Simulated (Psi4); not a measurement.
**Mg2S2 ((MgS)2 ring) at wB97X/6-311+G(d,p)**

What is the vertical singlet–triplet gap of Mg2S2 ((MgS)2 ring) at wB97X/6-311+G**? 

Program for the calculation: Psi4 1.11.

## (1) Starting point

The species is Mg2S2 (4 atoms), typed as a singlet with charge 0. Geometry: a GFN2-xTB relaxation, a rough one for these elements and not checked as a minimum.

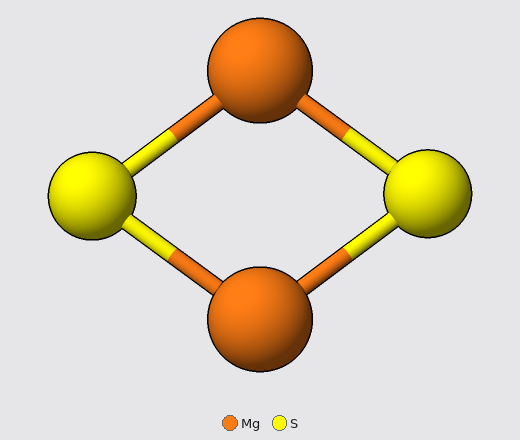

The structure, seen from a chosen angle (magnesium orange, sulfur yellow).

## (2) Energy and gradient at wB97X/6-311+G(d,p)

mg2s2.inp

```
memory 1.6 GB

molecule {
  0 1
  Mg    -1.318050     0.087970    -0.545800
  S     -0.717550    -0.291270     1.685620
  Mg     1.318240    -0.088730     0.545560
  S      0.717360     0.292030    -1.685380
  symmetry c1
  no_reorient
  no_com
}

set {
  basis 6-311+G**
  puream true
  e_convergence 1e-09
  d_convergence 1e-08
  scf_type pk
  dft_radial_points 99
  dft_spherical_points 590
}

e, wfn = gradient('wb97x', return_wfn=True)
oeprop(wfn, 'LOWDIN_CHARGES', 'QUADRUPOLE', 'DIPOLE')
```

On the command line:

```sh
$ psi4 -i mg2s2.inp -o mg2s2.out -n 1
```

mg2s2.out:

```text
Psi4 1.11 release

gradient() will perform analytic gradient computation.

   => Loading Basis Set <=

    Name: 6-311+G**
    Role: ORBITAL
    Keyword: BASIS

         ---------------------------------------------------------
                                   SCF
                              RKS Reference
                        1 Threads,   1525 MiB Core
         ---------------------------------------------------------

  ==> Geometry <==

    Molecular point group: c1
    Full point group: C1

    Geometry (in Angstrom), charge = 0, multiplicity = 1:

[... 85 lines left out ...]
    Weights Tolerance      =       1.00E-15
[... 57 lines left out ...]
   @RKS iter   3: -1196.66419771385972   -1.18072e-01   4.09817e-04 DIIS/ADIIS
[... 4 lines left out ...]
   @RKS iter   8: -1196.66510878839927   -1.43466e-07   3.85367e-07 DIIS
[... 30 lines left out ...]
    Final Occupation by Irrep:
[... 12 lines left out ...]
    DFT Exchange-Correlation Energy =     -64.0115518154010488
[... 18 lines left out ...]
 Dipole Y            :         -0.0078425            0.0057448           -0.0020977
[... 116 lines left out ...]
 Dipole Z            :         -0.0026699            0.0018141           -0.0008558
[... 2 lines left out ...]
 L = 2.  Multiply by 1.3450342976 to convert [e a0^2] to [Debye ang]
 Quadrupole XX       :       -226.6694628          207.7355688          -18.9338940
 Quadrupole XY       :        -16.3872633           13.9302502           -2.4570132
 Quadrupole XZ       :         91.2556248          -76.5415064           14.7141183
[... 5 lines of this table left out ...]
 Traceless ZZ        :       -174.3981072          160.7335291          -13.6645781

 ------------------------------------------------------------------------------------
  Lowdin Charges: (a.u.)
   Center  Symbol    Alpha    Beta     Spin     Total
       1    MG     5.84868  5.84868  0.00000  0.30265
       2     S     8.15144  8.15144  0.00000 -0.30289
       3    MG     5.84855  5.84855  0.00000  0.30289
       4     S     8.15133  8.15133  0.00000 -0.30265

  Total alpha = 28.00000, Total beta = 28.00000, Total charge = -0.00000

    Psi4 run time: 0:00:18.70
```

Run time: 20 s. Hardware: 1 thread of Intel Xeon 6975P-C (Granite Rapids), shared host; peak memory 0.91 GiB.

## (3) The triplet at the same level

run.py

```python
import numpy as np
from ase.calculators.psi4 import Psi4
from ase import Atoms

atoms = Atoms(['Mg', 'S', 'Mg', 'S'], positions=[
    [-1.318050, 0.087970, -0.545800],
    [-0.717550, -0.291270, 1.685620],
    [1.318240, -0.088730, 0.545560],
    [0.717360, 0.292030, -1.685380],
])
calc = Psi4(atoms=atoms, method='wb97x', basis='6-311+G**', memory='1600MB', num_threads=1, charge=0, multiplicity=3, label='psi4-calc', reference='uks')
calc.psi4.set_options({'puream': True, 'e_convergence': 1e-09, 'd_convergence': 1e-08, 'scf_type': 'pk', 'dft_radial_points': 99, 'dft_spherical_points': 590, 'maxiter': 200})
atoms.calc = calc

forces = atoms.get_forces()
print(f'energy: {atoms.get_potential_energy():.6f} eV')
print('forces / eV A^-1')
print(np.round(forces, 5))
```

On the command line:

```sh
$ python run.py
```

psi4-calc.dat:

```text
gradient() will perform analytic gradient computation.

   => Loading Basis Set <=

    Name: 6-311+G**
    Role: ORBITAL
    Keyword: BASIS

         ---------------------------------------------------------
                                   SCF
                              UKS Reference
                        1 Threads,   1525 MiB Core
         ---------------------------------------------------------

  ==> Geometry <==

    Molecular point group: c1
    Full point group: C1

    Geometry (in Angstrom), charge = 0, multiplicity = 3:

[... 85 lines left out ...]
    Weights Tolerance      =       1.00E-15
[... 59 lines left out ...]
   @UKS iter   5: -1196.57231198527893   -5.63571e-04   3.89840e-05 DIIS
[... 6 lines left out ...]
   @UKS iter  12: -1196.57241311042094   -1.43600e-08   3.88798e-07 DIIS
[... 6 lines left out ...]
   @UKS iter  19: -1196.57241297824680   -2.75845e-08   1.22310e-07 DIIS
[... 6 lines left out ...]
   @UKS iter  26: -1196.57241309793926   -4.80441e-09   4.87786e-08 DIIS
[... 14 lines left out ...]
   @S^2 Observed:                2.039411445E+00
[... 52 lines left out ...]
    Two-Electron Energy =                 762.9659091428266038
[... 29 lines left out ...]
 Dipole Z            :         -0.0329088            0.0000016           -0.0329073
[... 69 lines left out ...]
    0.8423            HF,LR [omega = 0.3000]
    0.1577               HF

   => LibXC Density Thresholds  <==

    XC_HYB_GGA_XC_WB97X:  1.00E-14

   => Molecular Quadrature <=

    Radial Scheme          =       TREUTLER
    Pruning Scheme         =           NONE
    Nuclear Scheme         =       TREUTLER

    Blocking Scheme        =         OCTREE
    BS radius alpha        =              1
    Pruning alpha          =              1
    Radial Points          =             99
    Spherical Points       =            590
    Total Points           =         227463
    Total Blocks           =           1918
    Max Points             =            255
    Max Functions          =            106
    Weights Tolerance      =       1.00E-15

  -Total Gradient:
     Atom            X                  Y                   Z
    ------   -----------------  -----------------  -----------------
       1        0.008973221344    -0.000560975587     0.003593086324
       2        0.000358229007    -0.000124898706     0.000620696570
       3       -0.009950210334     0.000715079189    -0.004281912251
       4        0.000624576908    -0.000029022560     0.000066143664

	total time  =          8 seconds =       0.13 minutes
```

On the terminal:

```text
energy: -32560.393839 eV
forces / eV A^-1
[[-0.46142  0.02885 -0.18476]
 [-0.01842  0.00642 -0.03192]
 [ 0.51166 -0.03677  0.22018]
 [-0.03212  0.00149 -0.0034 ]]
```

Wall time 46 s (1 thread of Intel Xeon 6975P-C (Granite Rapids), shared host); peak memory 0.93 GiB.

## (4) Outcome

At wB97X/6-311+G**:

| quantity | value |
| --- | --- |
| singlet: total energy | -1196.66511 Eh |
| singlet: dipole moment | 0.01 D |
| singlet: HOMO energy | -8.03 eV |
| singlet: LUMO energy | -1.18 eV |
| singlet: HOMO–LUMO gap | 6.85 eV |
| singlet: largest force on an atom | 1.190 eV/Å |
| triplet: total energy | -1196.57241 Eh |
| triplet: dipole moment | 0.18 D |
| triplet: HOMO energy (highest over α and β) | -5.49 eV |
| triplet: LUMO energy (lowest over α and β) | -3.55 eV |
| triplet: ⟨S²⟩ | 2.039 |
| triplet: largest force on an atom | 0.558 eV/Å |
| vertical energy of the triplet above the singlet | 2.522 eV |

**Reading.** At this shape the triplet lies 2.52 eV (243 kJ/mol) above the singlet. The largest force (singlet) is 1.19 eV/Å: the shape isn't a stationary point for this species at this level. The shape has a centre of inversion, so the dipole (triplet) should vanish: the solution has broken the symmetry.
